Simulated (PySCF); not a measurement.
# Frequency calculation of WOCl$_{2}$

System: WOCl$_{2}$.
Method: RKS-based PBE0, W def2-TZVP with ECP60, O def2-TZVP, Cl def2-TZVP; non-relativistic Hamiltonian with a scalar-relativistic core potential; density fitting (PySCF 2.14.0).

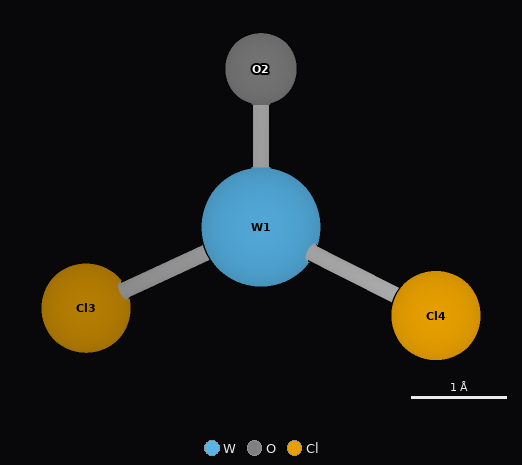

The structure as given in the input (ball-and-stick view, seen at a tilt; atoms are numbered from 1 in the order of the input). Sticks mark near contacts.

Input file
```python
from pyscf import gto, scf, dft
mol = gto.M(atom='''
W     -0.133537    -0.000000     0.000000
O     -1.801335    -0.000001     0.000000
Cl     0.759121    -2.038786     0.000000
Cl     0.759118     2.038787     0.000000''',
    basis={'W': 'def2-TZVP', 'O': 'def2-TZVP', 'Cl': 'def2-TZVP'},
    ecp={'W': 'def2-TZVP'},
    charge=0, spin=0)
mf = dft.RKS(mol, xc='PBE0')
mf.grids.atom_grid = (75, 302)
aux = {'W': 'def2-universal-JKFIT', 'O': 'def2-universal-JKFIT', 'Cl': 'def2-universal-JKFIT'}
mf = mf.density_fit(auxbasis=aux)
mf.conv_tol = 1e-09
mf.diis_space = 10
mf.max_cycle = 60
mf.verbose = 4
mf.kernel()
```

The script is an equivalent of the set-up of the self-consistent field. The run itself was carried out by a driver, which started from the orbitals of the step before it where there was one and computed the further properties.

Machine: 4 threads of Arm Neoverse V1, 24 GiB of memory available, shared host.

Launched with:
```bash
OMP_NUM_THREADS=4 python axn.py task.json out
```

Log
```
init E= -1062.51398072925
  HOMO = -0.244037493176407  LUMO = -0.134938367389135  gap/eV = 2.96874
cycle= 1 E= -1062.51398072925  delta_E= -2.73e-12  |g|= 1.04e-06  |ddm|= 8.86e-07
  HOMO = -0.24403771374395  LUMO = -0.134938579575042  gap/eV = 2.96874
Extra cycle  E= -1062.51398072925  delta_E= 5.91e-12  |g|= 3.28e-06  |ddm|= 2.35e-06
converged SCF energy = -1062.51398072925
```

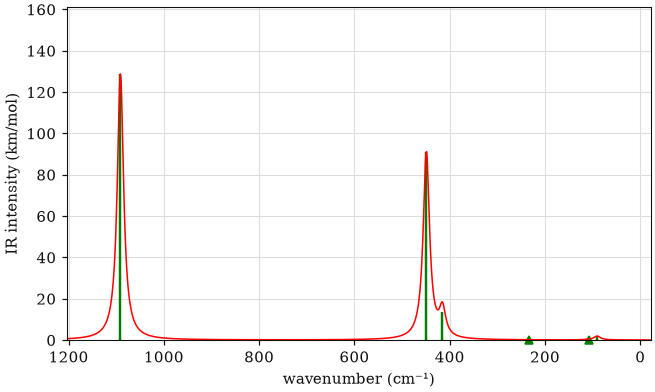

Harmonic infrared spectrum, unscaled: sticks (degenerate modes added up, dark ones marked on the axis) with a Lorentzian envelope of 16 cm⁻¹ full width, scaled to the tallest stick. 6 modes from 90 to 1091 cm⁻¹, none imaginary. The strongest line is at 1091 cm⁻¹ (129 km/mol). All modes, in cm⁻¹ (km/mol): 90 (1.9), 107 (0.2), 234 (0.0), 415 (13.6), 449 (91), 1091 (129).

Results in brief

```tsv
quantity	value
outcome	converged
total energy	−1062.513981 hartree
HOMO	−6.64 eV
LUMO	−3.67 eV
zero-point energy	0.005437 hartree
dipole moment	1.53 D
wavenumbers, lowest and highest	90 and 1091 cm⁻¹
wall time	70 s (CPU time 3.5 min)
peak memory	1.5 GiB
```
